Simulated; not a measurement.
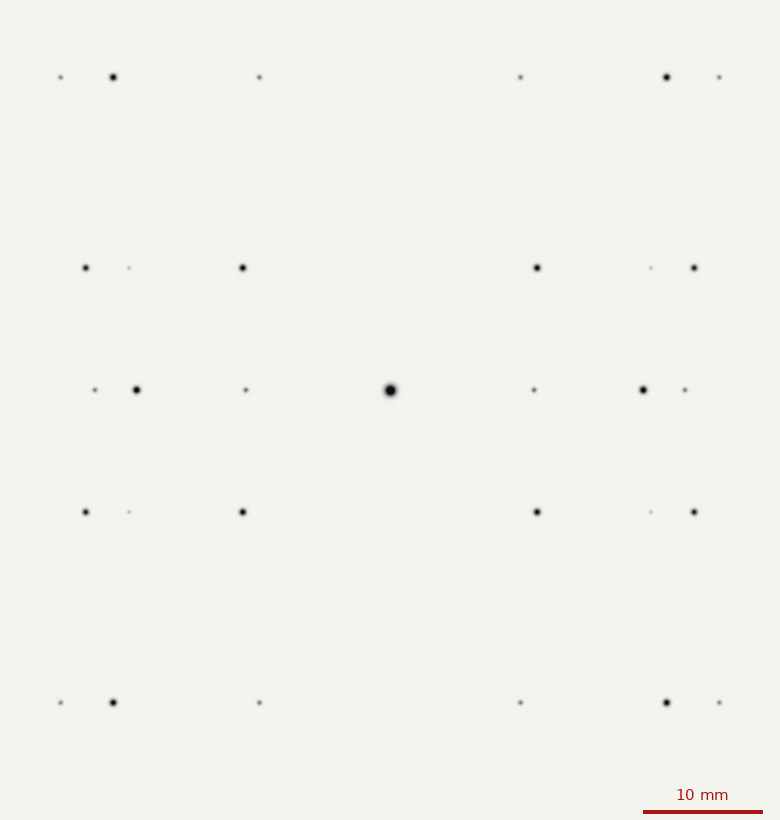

Simulated X-ray rotation photograph: Cu Kα radiation (λ = 1.5418 Å), cylindrical film of radius 28.65 mm unrolled, rotation axis vertical and normal to the beam, kinematic intensities without Lorentz or polarisation factors, the film spanning ±63° about the beam; spots down to d = 1.43 Å.

What lattice repeat along the rotation axis do the layer lines give?

The first layer line lies 10.3 mm from the equator, so tan ν = 0.360, sin ν = 0.339 and the period is λ/sin ν = 4.55 Å. Further lines follow at 26.4 mm.

The crystal is PaGeIr, space group P-6m2 (No. 187), a = 4.223 Å, c = 4.548 Å (hexagonal axes). Structure: the input geometry of an electronic-structure calculation (not necessarily at equilibrium); the starting structure was generated, so it need not be a known form of this composition.

About which axis was it rotated?

About [001], whose length in the conventional cell is 4.548 Å.

Timing: the PBEsol single point behind this (3 atoms in its input) took 6.3 s of wall time on 4 threads (processor not recorded). The command was `dft run input.yaml --threads 4 --pin off --max-ram 4096MiB --backend cpu --events-out ev --progress --plain --runs-dir out`. The program was a development build.
